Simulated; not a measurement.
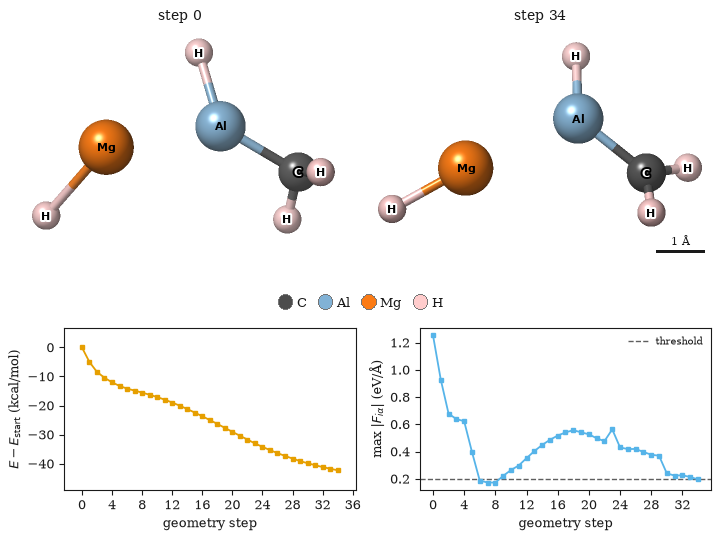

First and last geometry of a relaxation of CH4AlMg (charge −1), with the history of the run. Style: ball-and-stick. Shown face on.

Theory: RKS B3LYP-D4/def2-mTZVP.

Input
```yaml
crystal:
  periodic: [false, false, false]
  atoms:
    - {symbol: C, position_ang: [-1.746344, 0.166534, -0.719065]}
    - {symbol: Al, position_ang: [-0.245529, 0.639212, 0.393046]}
    - {symbol: Mg, position_ang: [2.367714, 0.298446, 0.415662]}
    - {symbol: H, position_ang: [-1.672197, -0.933220, -0.993956]}
    - {symbol: H, position_ang: [-1.734408, 0.911868, -1.551562]}
    - {symbol: H, position_ang: [-0.246511, 1.282794, 2.030477]}
    - {symbol: H, position_ang: [3.117843, -1.806722, 0.671043]}
basis:
  gaussian: {orbitals: def2-mTZVP}
total_charge: -1
hamiltonian: {xc: {name: B3LYP}, dispersion: d4}
relax: {f_tol: 0.2, max_steps: 80, max_displacement: 0.05}
```

Run as
```bash
dft run in.yaml --threads 2 --pin off --events-out ev --progress --plain --max-ram 3481MiB
```

What do the curves and the structures tell?

It converged. The atom that moves furthest after the best rigid fit is H4 (1.40 Å). By element the largest moves are H 1.40 Å, Mg 0.58 Å, C 0.32 Å, Al 0.18 Å. Near-neighbour distances that change, for instance: Mg3–H7 2.249 → 1.792 Å, Al2–H6 1.759 → 1.632 Å, C1–Al2 1.927 → 1.853 Å, Al2–Mg3 2.635 → 2.683 Å. Bond angles that change, for instance: Al2–C1–H5 105.0° → 124.5°, Al2–C1–H4 109.0° → 123.7°, C1–Al2–H6 128.8° → 122.5°. Over 34 geometry steps the energy falls by 42.3 kcal/mol. Largest force component: 1.3 eV/Å at the start, 0.2 eV/Å at the end. The forces were under the threshold at step 6 (counted from 0), but the run went on from there.

Limits of the set-up: the basis has no diffuse functions, which an anion needs.

Timing: the run behind this (7 atoms in its input) took 49 s of wall time on 2 threads of Arm Neoverse V1. The host was shared with other jobs. The program was a development build.
